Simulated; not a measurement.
# Li on Al(100): change of the work function

How does Li on the bridge site change the work function of Al(100) as the layer fills?

Calculated with an electronic-structure code; plane-wave DFT, PBEsol, built-in PAW, in the first sound run; inputs show where later runs differ.

## 1. Set-up

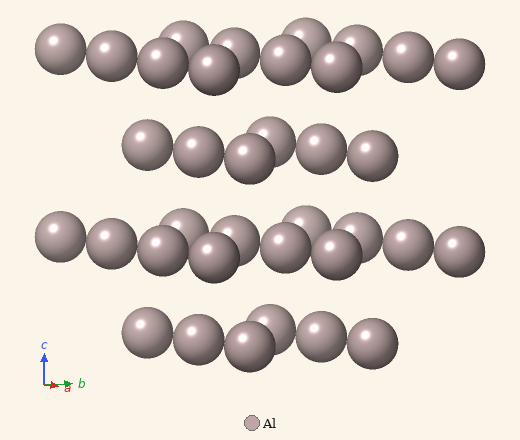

The starting structure, seen from the side, with the c axis up (aluminium light grey). 3×2×1 cells are drawn. Some periodic images of atoms are drawn too.

The cell holds 4 atoms: 4 Al. Its edges and angles: a = 2.864 Å, b = 2.864 Å, c = 24.075 Å, α = 90.0°, β = 90.0°, γ = 90.0°. Vacuum lies along c.

## 2. The clean slab

The bare slab comes first, as the zero from which every change is counted. The two lowest layers are held at bulk places and the upper ones relax. The dipole correction removes the false field that a one-sided slab makes across the periodic vacuum, so each face gets a flat vacuum level of its own.

Input file input.yaml:

```yaml
crystal:
  lattice:
    - [2.8637824638, 0.0, 0.0]
    - [0.0, 2.8637824638, 0.0]
    - [0.0, 0.0, 24.075]
  atoms:
    - { symbol: Al, position: [0.5, 0.5, 0.3738317757] }
    - { symbol: Al, position: [0.0, 0.0, 0.4579439252] }
    - { symbol: Al, position: [0.5, 0.5, 0.5420560748] }
    - { symbol: Al, position: [0.0, 0.0, 0.6261682243] }
kpoints:
  mp_grid: { grid: [10, 10, 1] }
hamiltonian:
  xc: pbesol
scf:
  occupations: { method: fermi_dirac, width: 0.1 }
  convergence: { dr2_threshold: 1.0e-08 }
efield:
  axis: 3
  dipole_correction: true
  ramp_position: 0.97
  ramp_width: 0.06
relax:
  f_tol: 0.02
  max_steps: 60
  constraints: [{ sites: [0, 1] }]
output:
  write_potential: true
  write_density: true
  volumetric_format: npy
```

Run with:

```bash
dft run input.yaml --threads 4 --pin off --max-ram 6144MiB --backend cpu --events-out ev --progress --plain --runs-dir out
```

Numbers of over 12 decimals in the logs are rounded to 6 here.

The program printed:

```text
Engine: dft, aarch64-unknown-linux-gnu
Pseudopotentials: kind: paw
Pseudopotential: Al, paw, valence charge 3, recommended cutoff 420 eV (normal), Al.paw
Functional definition: PBEsol
  exchange = pbesol_x
  correlation = pbesol_c
Crystal: 4 atoms, lattice volume = 197.445 Å³
Basis set: ecut = 420 eV, 3877 PW (Γ), exchange–correlation on 40×40×324 points (8 copies of the dense FFT grid, shifted against one another)
Bands: 10, of which v1, the nominal top of the filled ones, is band 6 counted from 1 (5 counted from 0)
Symmetry: 8 space group operations
k-points: 21 of 100
Non-local potential: Al, projectors of the file, l = 0: 2, l = 1: 2, l = 2: 1
PAW form: soft (Blöchl's): semilocal exchange-correlation on the pseudo side does not see the compensation charge
PAW frozen core: Al, regenerated for the run's functional, and the local potential with it (the file was generated under x = pbe(κ = 0.804, μ = 0.219515), c = pbe(β = 0.066725))
PAW one-centre angular grid: Al, 110 points (default); XC on 64 Gauss nodes
Initial density: superposition of atomic densities (neutral atoms: chi_scale 0, normalization atom), corrected by the library's trained network
Initial wavefunctions: pseudopotential atomic-orbital guess
Functional: x = pbesol(κ = 0.804, μ = 0.123457), c = pbesol(β = 0.046)
SCF iter   1: F=—  HF=-2097.042204 eV  |F-HF|=—  |Δ(HF+E_count)|=         —  Δρ=1.27e-3  dr2=5.51e-3  ethr=1.77e-3  p=0.000 e·Å  D=4.85e-14 V/Å  ΔV_dip=-0.00 eV  dr2_dipole=3.20e-9  V_vac-E_F(+/−)=4.23/4.23 eV  ⟨swp⟩=7.9  Hψ=1859  notcnv=0
efield: sawtooth ramp at fractional position 0.9700 (set: `efield.ramp_position`, or a place that a band, a saddle search or an elastic batch's reference lends), width 0.0600; the density the first Hamiltonian is built on has a dipole p = 0.000 e·Å; the dipole correction subtracts the counter field D = 4.85e-14 V/Å, which shifts the + side's vacuum level by -0.00 eV against the − side's; the planar-averaged density in the ramp window peaks in size at 7.4e-6 e/Å³
preconditioner: auto → LDOS  [metal: Δε(μ)=0.080 eV  Ē_g=6.207 eV  σ=0.100 eV  W_gap=0.20  n_scr=12 (ndim 8)  ℏωp=9.2 eV  f_vac=0.539  D(μ)=2.23/eV (n_scr^D=10)  β→1.0]
SCF iter   2: F=—  HF=-2097.042102 eV  |F-HF|=—  |Δ(HF+E_count)|=   1.03e-4  Δρ=3.86e-4  dr2=5.93e-4  ethr=4.59e-5  p=0.000 e·Å  D=1.94e-5 V/Å  ΔV_dip=-0.00 eV  dr2_dipole=8.70e-9  V_vac-E_F(+/−)=4.38/4.38 eV  ⟨swp⟩=2.6  Hψ=526  notcnv=0
SCF iter   3: F=—  HF=-2097.042230 eV  |F-HF|=—  |Δ(HF+E_count)|=   1.29e-4  Δρ=1.09e-4  dr2=5.80e-5  ethr=4.94e-6  p=0.000 e·Å  D=4.37e-6 V/Å  ΔV_dip=-0.00 eV  dr2_dipole=5.91e-10  V_vac-E_F(+/−)=4.39/4.39 eV  ⟨swp⟩=2.5  Hψ=358  notcnv=0
SCF iter   4: F=—  HF=-2097.042241 eV  |F-HF|=—  |Δ(HF+E_count)|=   1.05e-5  Δρ=2.58e-5  dr2=1.79e-6  ethr=4.83e-7  p=0.000 e·Å  D=8.54e-7 V/Å  ΔV_dip=-0.00 eV  dr2_dipole=1.12e-10  V_vac-E_F(+/−)=4.39/4.39 eV  ⟨swp⟩=2.4  Hψ=354  notcnv=0
SCF iter   5: F=—  HF=-2097.042241 eV  |F-HF|=—  |Δ(HF+E_count)|=   1.15e-7  Δρ=5.64e-6  dr2=1.21e-7  ethr=1.49e-8  p=0.000 e·Å  D=2.65e-7 V/Å  ΔV_dip=-0.00 eV  dr2_dipole=6.56e-12  V_vac-E_F(+/−)=4.39/4.39 eV  ⟨swp⟩=2.7  Hψ=354  notcnv=0
SCF iter   6: F=-2097.042241 eV  HF=-2097.042241 eV  |F-HF|=5.83e-9  |Δ(HF+E_count)|=   1.58e-7  Δρ=8.69e-7  dr2=1.48e-9  ethr=8.33e-11  p=-0.000 e·Å  D=-2.18e-9 V/Å  ΔV_dip=0.00 eV  dr2_dipole=1.84e-14  V_vac-E_F(+/−)=4.39/4.39 eV  ⟨swp⟩=10.2  Hψ=1512  notcnv=0
SCF 1 converged in 6 iterations: F = -2097.042241 eV  dr2 = 1.48e-9
  greatest PAW one-centre occupation: 0.478 electrons in one spin orbital (limit 2), on the Al atom at site 3 (counted from 0), in its partial waves of l = 0
relax step   1: F+E_penalty+E_count = -2097.04224118 eV  Δ(F+E_penalty+E_count) = +0.000e0 eV  max|allowed force component| = 1.107e-1 eV/Å  Δτ_max = 0.0000 Å  (6 SCF iters, accepted)
Initial density: handed on by an earlier stage of this run
Initial wavefunctions: those handed on with the density
iter 1 solved again at ethr=4.90e-4 eV; its pass at ethr=3.10e-3 eV (dr2=5.88e-2 eV) is discarded
SCF iter   1: F=—  HF=-2097.055205 eV  |F-HF|=—  |Δ(HF+E_count)|=         —  Δρ=1.83e-3  dr2=5.90e-2  ethr=4.90e-4  p=-0.000 e·Å  D=-9.88e-9 V/Å  ΔV_dip=0.00 eV  dr2_dipole=8.26e-3  V_vac-E_F(+/−)=4.39/4.39 eV  ⟨swp⟩=1.8  Hψ=1464  notcnv=0
efield: sawtooth ramp at fractional position 0.9700 (set: `efield.ramp_position`, or a place that a band, a saddle search or an elastic batch's reference lends), width 0.0600; the density the first Hamiltonian is built on has a dipole p = -0.000 e·Å; the dipole correction subtracts the counter field D = -9.88e-9 V/Å, which shifts the + side's vacuum level by +0.00 eV against the − side's; the planar-averaged density in the ramp window peaks in size at 9.0e-8 e/Å³
preconditioner: auto → LDOS  [metal: Δε(μ)=0.165 eV  Ē_g=6.132 eV  σ=0.100 eV  W_gap=0.38  n_scr=12 (ndim 8)  ℏωp=9.2 eV  f_vac=0.531  D(μ)=2.19/eV (n_scr^D=10)  β→1.0]
SCF iter   2: F=—  HF=-2097.048936 eV  |F-HF|=—  |Δ(HF+E_count)|=   6.27e-3  Δρ=5.39e-4  dr2=7.41e-3  ethr=4.90e-4  p=0.000 e·Å  D=1.86e-4 V/Å  ΔV_dip=-0.00 eV  dr2_dipole=1.92e-3  V_vac-E_F(+/−)=4.38/4.39 eV  ⟨swp⟩=1.7  Hψ=251  notcnv=0
SCF iter   3: F=—  HF=-2097.048756 eV  |F-HF|=—  |Δ(HF+E_count)|=   1.81e-4  Δρ=1.34e-4  dr2=6.36e-5  ethr=6.18e-5  p=0.000 e·Å  D=3.54e-4 V/Å  ΔV_dip=-0.01 eV  dr2_dipole=6.67e-6  V_vac-E_F(+/−)=4.37/4.38 eV  ⟨swp⟩=2.0  Hψ=287  notcnv=0
SCF iter   4: F=—  HF=-2097.048862 eV  |F-HF|=—  |Δ(HF+E_count)|=   1.06e-4  Δρ=5.68e-5  dr2=4.35e-5  ethr=5.30e-7  p=0.000 e·Å  D=3.55e-4 V/Å  ΔV_dip=-0.01 eV  dr2_dipole=8.98e-7  V_vac-E_F(+/−)=4.37/4.38 eV  ⟨swp⟩=2.1  Hψ=372  notcnv=0
SCF iter   5: F=—  HF=-2097.048856 eV  |F-HF|=—  |Δ(HF+E_count)|=   5.56e-6  Δρ=1.36e-5  dr2=2.47e-6  ethr=3.63e-7  p=0.001 e·Å  D=4.64e-4 V/Å  ΔV_dip=-0.01 eV  dr2_dipole=6.47e-7  V_vac-E_F(+/−)=4.37/4.38 eV  ⟨swp⟩=2.1  Hψ=302  notcnv=0
SCF iter   6: F=—  HF=-2097.048857 eV  |F-HF|=—  |Δ(HF+E_count)|=   1.15e-6  Δρ=4.64e-6  dr2=2.36e-7  ethr=2.06e-8  p=0.001 e·Å  D=4.65e-4 V/Å  ΔV_dip=-0.01 eV  dr2_dipole=4.00e-8  V_vac-E_F(+/−)=4.37/4.38 eV  ⟨swp⟩=2.3  Hψ=314  notcnv=0
SCF iter   7: F=-2097.048857 eV  HF=-2097.048857 eV  |F-HF|=8.25e-9  |Δ(HF+E_count)|=   6.18e-8  Δρ=8.16e-7  dr2=3.91e-9  ethr=8.33e-11  p=0.001 e·Å  D=4.69e-4 V/Å  ΔV_dip=-0.01 eV  dr2_dipole=5.50e-10  V_vac-E_F(+/−)=4.37/4.38 eV  ⟨swp⟩=8.3  Hψ=1529  notcnv=0
SCF 2 converged in 7 iterations: F = -2097.048857 eV  dr2 = 3.91e-9
  greatest PAW one-centre occupation: 0.479 electrons in one spin orbital (limit 2), on the Al atom at site 3 (counted from 0), in its partial waves of l = 0
relax step   2: F+E_penalty+E_count = -2097.04885731 eV  Δ(F+E_penalty+E_count) = -6.616e-3 eV  max|allowed force component| = 4.423e-2 eV/Å  Δτ_max = 0.1327 Å  (7 SCF iters, accepted)
SCF iter   1: F=—  HF=-2097.051059 eV  |F-HF|=—  |Δ(HF+E_count)|=         —  Δρ=6.05e-4  dr2=6.18e-3  ethr=5.94e-4  p=0.001 e·Å  D=4.69e-4 V/Å  ΔV_dip=-0.01 eV  dr2_dipole=1.11e-3  V_vac-E_F(+/−)=4.37/4.38 eV  ⟨swp⟩=2.9  Hψ=797  notcnv=0
efield: sawtooth ramp at fractional position 0.9700 (set: `efield.ramp_position`, or a place that a band, a saddle search or an elastic batch's reference lends), width 0.0600; the density the first Hamiltonian is built on has a dipole p = 0.001 e·Å; the dipole correction subtracts the counter field D = 4.69e-4 V/Å, which shifts the + side's vacuum level by -0.01 eV against the − side's; the planar-averaged density in the ramp window peaks in size at 1.2e-7 e/Å³
preconditioner: auto → LDOS  [metal: Δε(μ)=0.150 eV  Ē_g=6.163 eV  σ=0.100 eV  W_gap=0.32  n_scr=12 (ndim 8)  ℏωp=9.2 eV  f_vac=0.535  D(μ)=2.19/eV (n_scr^D=10)  β→1.0]
SCF iter   2: F=—  HF=-2097.050285 eV  |F-HF|=—  |Δ(HF+E_count)|=   7.75e-4  Δρ=1.65e-4  dr2=5.10e-4  ethr=5.15e-5  p=0.001 e·Å  D=4.95e-4 V/Å  ΔV_dip=-0.01 eV  dr2_dipole=1.02e-4  V_vac-E_F(+/−)=4.37/4.38 eV  ⟨swp⟩=2.3  Hψ=468  notcnv=0
SCF iter   3: F=—  HF=-2097.050262 eV  |F-HF|=—  |Δ(HF+E_count)|=   2.22e-5  Δρ=4.61e-5  dr2=1.22e-5  ethr=4.25e-6  p=0.000 e·Å  D=2.87e-4 V/Å  ΔV_dip=-0.01 eV  dr2_dipole=8.45e-7  V_vac-E_F(+/−)=4.37/4.38 eV  ⟨swp⟩=1.8  Hψ=297  notcnv=0
SCF iter   4: F=—  HF=-2097.050274 eV  |F-HF|=—  |Δ(HF+E_count)|=   1.15e-5  Δρ=9.52e-6  dr2=9.05e-7  ethr=1.01e-7  p=0.000 e·Å  D=3.32e-4 V/Å  ΔV_dip=-0.01 eV  dr2_dipole=1.98e-8  V_vac-E_F(+/−)=4.37/4.38 eV  ⟨swp⟩=2.4  Hψ=370  notcnv=0
SCF iter   5: F=—  HF=-2097.050274 eV  |F-HF|=—  |Δ(HF+E_count)|=   9.40e-8  Δρ=2.15e-6  dr2=7.10e-8  ethr=7.54e-9  p=0.000 e·Å  D=3.15e-4 V/Å  ΔV_dip=-0.01 eV  dr2_dipole=7.98e-9  V_vac-E_F(+/−)=4.37/4.38 eV  ⟨swp⟩=2.5  Hψ=328  notcnv=0
SCF iter   6: F=-2097.050274 eV  HF=-2097.050274 eV  |F-HF|=5.94e-9  |Δ(HF+E_count)|=   1.87e-8  Δρ=7.63e-7  dr2=4.20e-9  ethr=8.33e-11  p=0.000 e·Å  D=3.10e-4 V/Å  ΔV_dip=-0.01 eV  dr2_dipole=2.51e-10  V_vac-E_F(+/−)=4.37/4.38 eV  ⟨swp⟩=9.4  Hψ=1415  notcnv=0
SCF 3 converged in 6 iterations: F = -2097.050274 eV  dr2 = 4.20e-9
relax step   3: F+E_penalty+E_count = -2097.05027380 eV  Δ(F+E_penalty+E_count) = -1.416e-3 eV  max|allowed force component| = 1.170e-2 eV/Å  Δτ_max = 0.0459 Å  (6 SCF iters, accepted)
NSCF: frozen V_eff on 21 k-points
the search or the solves at the SCF's close seem to have found levels that the self-consistency loop had missed (the run counts 1). By its estimate they hold under 1e-12 electrons; where the run keeps them, the occupations were computed again with them
WARN: The output density's exchange-correlation potential varies sharply where the density is thin. Do not read a vacuum level from v_tot or v_xc, or from such a field of the output density. On a cell that repeats whose density bears no net charge and no dipole along the vacuum's axis use v_es (v_loc + v_h of the components); under efield.dipole_correction with no amplitude use v_es + v_field, which holds any externa [...]
SCF converged after 6 iterations
Free energy (F): -2097.050274 eV
Harris-Foulkes:  -2097.050274 eV  (|F-HF|=5.94e-9)
Internal energy: -2096.980000 eV  (E = F + TS)
E sigma→0 (E₀):  -2097.015137 eV
Entropy (-TS):   -0.070274 eV (-17.568 meV/atom)
Fermi energy:    -0.212327 eV
Dipole field:    D = 0.000332 V/Å  (p = 0.000362 e·Å, saw-weighted, corrected)
Work function:   Φ+ = 4.3745 eV   Φ− = 4.3825 eV
Levels:          The Fermi level and band energies are counted from a zero that moves with the ramp; work functions are not
--- Per-component energies (eV) ---
  E_band       = -50.844790
  E_kinetic    = 85.416303
  E_local      = -2722.474396  (includes V_loc(G=0)·N_el)
  E_nonlocal   = 41.989462
  E_hartree    = 1335.249263
  E_xc         = -154.130644
  E_vxc        = -112.066301  (∫ρ·V_xc dr)
  E_paw        = -1818.526007  (= ΣΔE_a)
  E_vpaw       = -14.207393  (= ΣTr[D̂ρ^β])
  E_aug_tail   = -0.000010  (compensation charges beyond the density's cutoff)
  E_efield     = 0.000000  (sawtooth field / dipole correction)
  E_vefield    = -0.000147  (∫n·V_field dr)
  E_ewald      = 1135.419474
  E_core_change = 0.076556  (= ΣΔE_core)
  E_smearing   = -0.070274  (= −TS)
  E_closure    = -0.000000  (closes the sum)
  Σ components = -2097.050274   (vs F -2097.050274, Δ=0.00e0)
--- Forces (eV/Å), atoms counted from 1 ---
  atom   1  Al    -0.00000000     0.00000000    -0.08436633
  atom   2  Al     0.00000000     0.00000000     0.06836278
  atom   3  Al     0.00000000     0.00000000     0.01170033
  atom   4  Al    -0.00000000     0.00000000     0.00429394
  max |Σ_I F_I| component: 9.28e-6 eV/Å
--- Band table (eV; the first three rows and the last of 21) ---
  k-point 0: bands = ["-10.7411", "-9.4224", "-7.2702", "-4.5225", "-2.2037", "1.1601", "3.2740", "4.1711", "4.3731", "5.5477"]
  k-point 1: bands = ["-10.5613", "-9.2440", "-7.0937", "-4.3468", "-2.0363", "1.3219", "3.0563", "3.4440", "4.2434", "4.3526"]
  k-point 2: bands = ["-10.0234", "-8.7103", "-6.5656", "-3.8220", "-1.5367", "0.2978", "1.5481", "1.8665", "3.6265", "3.9945"]
  k-point 20: bands = ["-2.5950", "-2.5950", "-1.3853", "-1.3853", "-1.2986", "-1.2749", "0.0642", "0.0859", "0.6450", "0.6450"]
--- Relaxed structure (3 steps of the walk, 3 accepted, 0 SCFs on fresh bases) ---
  F+E_penalty+E_count = -2097.05027380 eV   max|allowed force component| = 1.170e-2 eV/Å
  atoms:
    - { symbol: Al, position: [0.5, 0.5, 0.373832] }
    - { symbol: Al, position: [0.0, 0.0, 0.457944] }
    - { symbol: Al, position: [0.5, 0.5, 0.544576] }
    - { symbol: Al, position: [0, 0.0, 0.629776] }
```

Run time: 3 s. Hardware: 4 threads of Arm Neoverse V2, shared host; peak memory 0.45 GiB.

Relaxation path:

```tsv
step	energy less that of the first step (eV)	largest force component (eV/Å)
1	0.0000	0.1107
2	-0.0066	0.0442
3	-0.0080	0.0117
```

The run keeps the 8 symmetry operations that it works with, so distortions that break them were not tested.

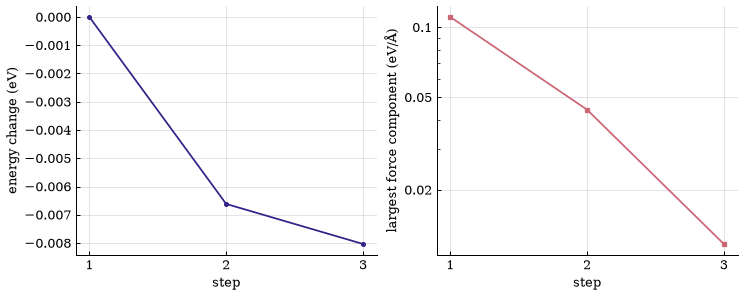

Energy and largest force along the relaxation.

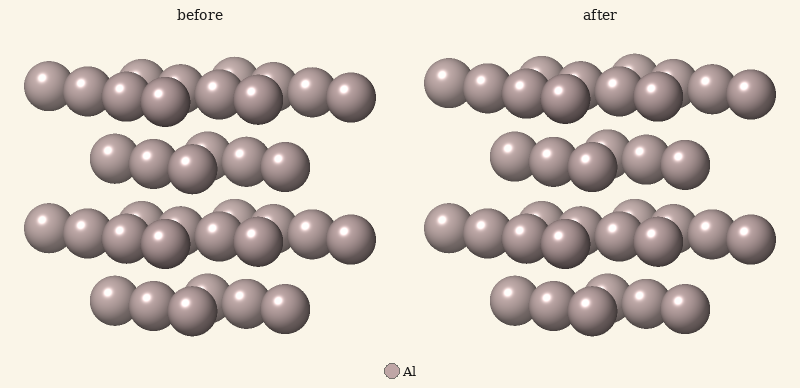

The structure before and after the relaxation, drawn at the same scale.

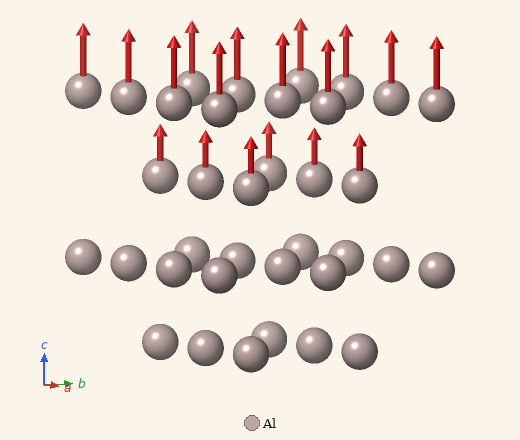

Displacements in the relaxation, exaggerated; the longest in the cell stands for 0.09 Å. 3×2×1 cells are drawn. Some periodic images of atoms are drawn too.

The atoms that moved most (Å):

```tsv
atom	dx	dy	dz	length
Al4	0.000	0.000	0.087	0.087
Al3	0.000	0.000	0.061	0.061
```

Final coordinates:

```cif
data_structure
_symmetry_space_group_name_H-M 'P 1'
_symmetry_Int_Tables_number 1
_cell_length_a 2.8638
_cell_length_b 2.8638
_cell_length_c 24.0750
_cell_angle_alpha 90.000
_cell_angle_beta 90.000
_cell_angle_gamma 90.000
_cell_volume 197.45
loop_
_atom_site_label
_atom_site_type_symbol
_atom_site_fract_x
_atom_site_fract_y
_atom_site_fract_z
_atom_site_occupancy
Al1 Al 0.50000 0.50000 0.37383 1
Al2 Al 0.00000 0.00000 0.45794 1
Al3 Al 0.50000 0.50000 0.54458 1
Al4 Al 0.00000 0.00000 0.62978 1
```

Numbers from this step:

```
energy at zero smearing   : -2097.0151 eV
work function, upper face : 4.374 eV
dipole along the normal   : 3.62e-4 e·Å
```

Running mean over 2.025 Å of the planar mean; the ramp of the sawtooth is left out. Table of electron's electrostatic potential energy less the Fermi level by z:

```tsv
z (Å)	electron's electrostatic potential energy less the Fermi level (eV)
3	4.38
4	4.38
5	4.38
6	4.32
7	3.59
8	-0.443
9	-4.12
10	-4.56
11	-4.58
12	-4.39
13	-4.52
14	-4.45
15	-4.24
16	-1.22
17	3.20
18	4.28
19	4.37
20	4.37
21	4.37
```

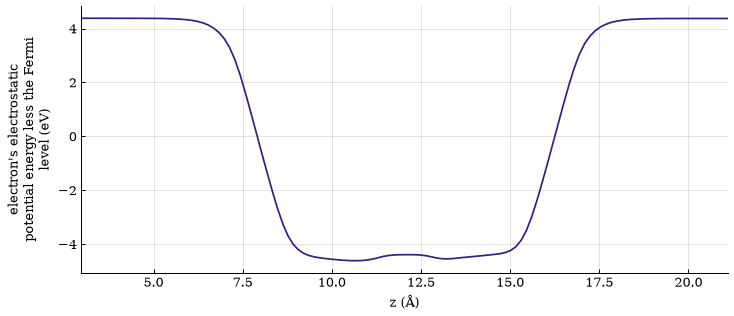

Electron's electrostatic potential energy less the Fermi level against z.

The relaxation took 3 steps and lowered the energy by 0.0080 eV; the largest force on the free atoms ends at 0.012 eV/Å.

The work function of the upper face is 4.37 eV.

(Part 1 of 5 ends here.)

[Logs are printed without paths, hosts, clocks, repeated set-up lines and the standing remarks that a program may print on its own settings, such as how far it seeks lower states.]

[Hosts, paths, dates, database ids (printed as entryN), source tags and the programs' standing remarks are cut or masked in the printed files.]

[Maps of the electrostatic potential energy from the program leave out the sawtooth potential of an applied field or a dipole correction, so their vacuum need not be flat; planar profiles and work functions include it.]
